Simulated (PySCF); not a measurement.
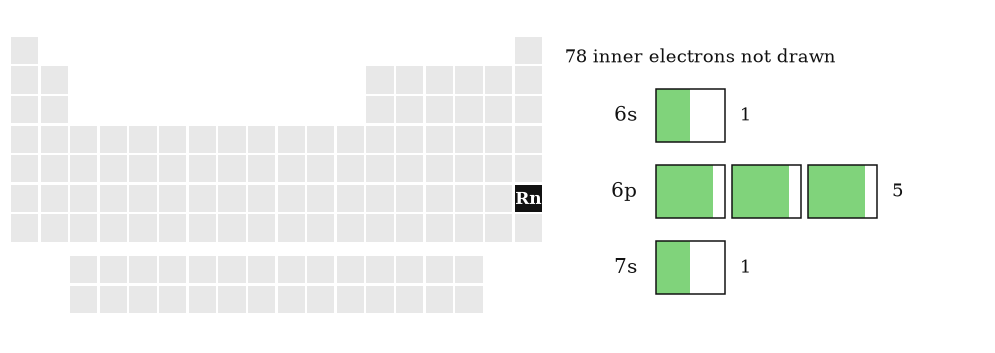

Figure 1. Left, the place of radon in the periodic table; right, the outer shells of the nominal configuration: a box for each of the 2l + 1 orbitals, shaded by the share of the shell that is filled, with the electron count at the right.

**Rn⁺: atomic calculation**

System: Rn⁺, configuration 1s2 2s2 2p6 3s2 3p6 3d10 4s2 4p6 4d10 4f14 5s2 5p6 5d10 6s1 6p5 7s1, multiplicity 4.
Method: unrestricted LDA, aug-cc-pV5Z-PP with ECP60, scalar-relativistic core potential (PySCF).

Key numbers:

- outcome: converged
- total energy (valence electrons, under a core potential): −286.986791 hartree
- ⟨S²⟩: 3.752
- ⟨L²⟩: 2.33
- SCF iterations: 7
- hardware: 1 thread of Arm Neoverse V1, 23 GiB of memory available, shared host
- wall time: 4.1 s

Remarks:

The driver held the occupations shell by shell, and empty s levels lie below the filled 6p. This is not the ground configuration of the species.

The input:
```python
from pyscf import gto, scf, dft, mp, cc
import basis_set_exchange as bse
txt = bse.get_basis("aug-cc-pV5Z-PP", elements=["Rn"], fmt="nwchem", header=False)
cut = txt.index("\nECP")
mol = gto.M(atom="Rn 0 0 0", charge=1, spin=3, symmetry="D2h",
            basis=gto.basis.parse(txt[:cut]),
            ecp={"Rn": gto.basis.parse_ecp(txt[cut:])})
mf = dft.UKS(mol, xc="LDA,VWN")
mf.irrep_nelec = {'Ag': (5, 3), 'B1g': (1, 1), 'B2g': (1, 1), 'B3g': (1, 1), 'B1u': (2, 2), 'B2u': (2, 2), 'B3u': (2, 1)}
mf.kernel()
```

The script is an equivalent of what the driver set up; the driver started from orbitals of its own, so the log can be shorter than this script's would be, and it computed the properties (radii, ⟨L²⟩, response) afterwards. It held the occupations shell by shell, which the script's counts by irreducible representation don't always enforce.

Launched within a batch (the task file carries these settings):
```bash
OMP_NUM_THREADS=1 python <driver script> TASK.json OUT
```

The program's output (extracts):
```
damping factor = 0
level_shift factor = 0
DIIS = <class 'pyscf.scf.diis.CDIIS'>
diis_start_cycle = 1
diis_space = 10
diis_damp = 0
SCF conv_tol = 1e-09
SCF conv_tol_grad = None
number electrons alpha = 14  beta = 11
XC functionals = LDA,VWN
    P. A. M. Dirac.,  Math. Proc. Cambridge Philos. Soc. 26, 376 (1930)
    F. Bloch.,  Z. Phys. 57, 545 (1929)
    S. H. Vosko, L. Wilk, and M. Nusair.,  Can. J. Phys. 58, 1200 (1980)
cycle= 1 E= -286.985688412568  delta_E= -0.0187  |g|= 0.0475  |ddm|=  1.2
cycle= 2 E= -286.986636986026  delta_E= -0.000949  |g|= 0.0161  |ddm|= 0.196
cycle= 3 E= -286.986788933677  delta_E= -0.000152  |g|= 0.00282  |ddm|= 0.0592
cycle= 4 E= -286.986790831189  delta_E= -1.9e-06  |g|= 0.00038  |ddm|= 0.008
cycle= 5 E= -286.986790900128  delta_E= -6.89e-08  |g|= 0.000106  |ddm|= 0.00192
cycle= 6 E= -286.986790906175  delta_E= -6.05e-09  |g|= 1.05e-05  |ddm|= 0.000456
cycle= 7 E= -286.986790906305  delta_E= -1.3e-10  |g|= 4.21e-07  |ddm|= 9.84e-05
converged SCF energy = -286.986790906305  <S^2> = 3.751591  2S+1 = 4.0007954
```

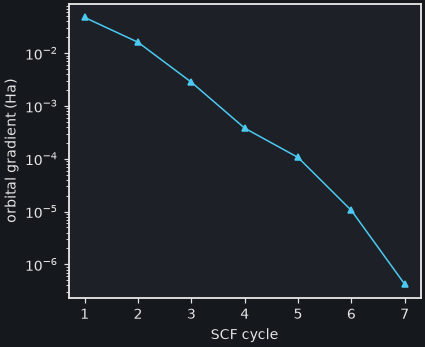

Figure 2. Convergence: orbital gradient against the SCF cycle. The residual falls at every step. It goes from 0.048 to 4.2×10⁻⁷ in 7 steps.

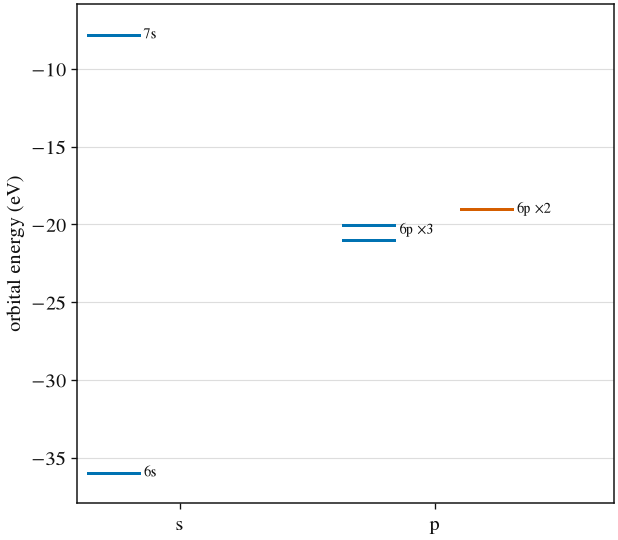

Figure 3. Orbital energies of the mean field, from the top down to −36.0 eV, by angular momentum, α spin at the left of each column and β at the right; ×n counts the orbitals under one label. Empty levels that the record names by l alone aren't drawn. The highest filled orbital is 7s α at −7.82 eV, the lowest empty one s β at −34.6 eV.
